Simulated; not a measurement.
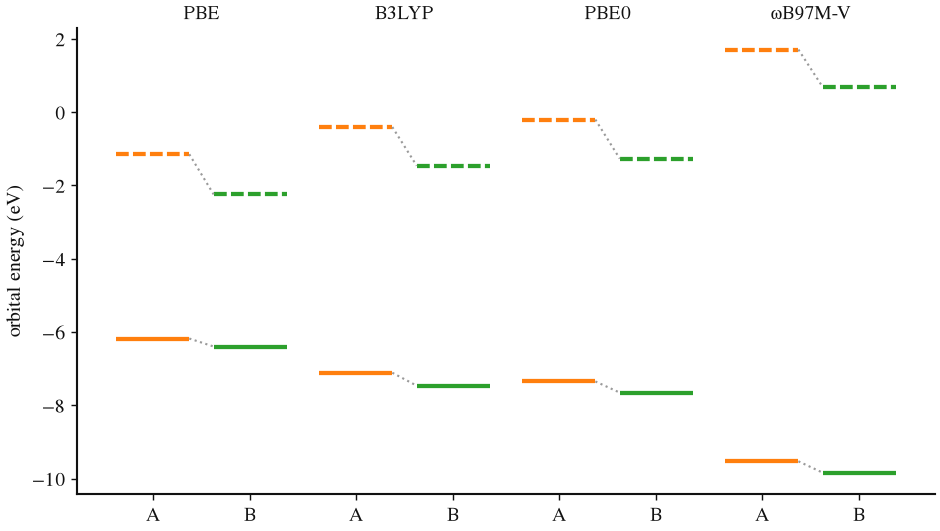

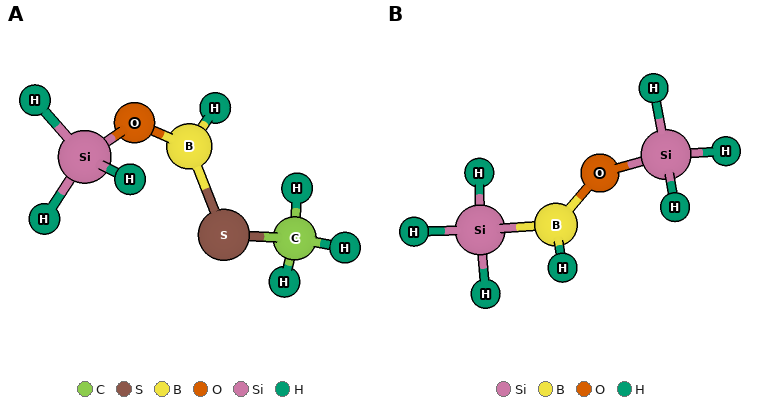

One change: A, CH₇BOSSi (SMILES CSBO[SiH3]), becomes B, BSi₂H₇O (SMILES [SiH3]BO[SiH3]). CH₃S (bound through S) on B is replaced by SiH₃. HOMO (solid) and LUMO (dashed) computed in def2-TZVPP at PBE0-D4/def2-TZVP geometries, both minima by their frequencies, gas phase. Empty levels above zero depend strongly on the basis.

> What does the change do to HOMO and LUMO?

PBE: the HOMO falls by 0.22 eV, the LUMO falls by 1.10 eV, and the separation goes from 5.03 to 4.15 eV. B3LYP: the HOMO falls by 0.35 eV, the LUMO falls by 1.06 eV, and the separation goes from 6.71 to 6.00 eV. PBE0: the HOMO falls by 0.30 eV, the LUMO falls by 1.07 eV, and the separation goes from 7.15 to 6.39 eV. ωB97M-V: the HOMO falls by 0.31 eV, the LUMO falls by 1.03 eV, and the separation goes from 11.24 to 10.52 eV.

> Do the functionals agree on the effect?

They agree on the direction for both levels; the HOMO shift lies between −0.35 and −0.22 eV and the LUMO shift between −1.10 and −1.03 eV, while the separations themselves differ by up to 6.4 eV between functionals.

Known limits of this run: one conformer of each flexible molecule.
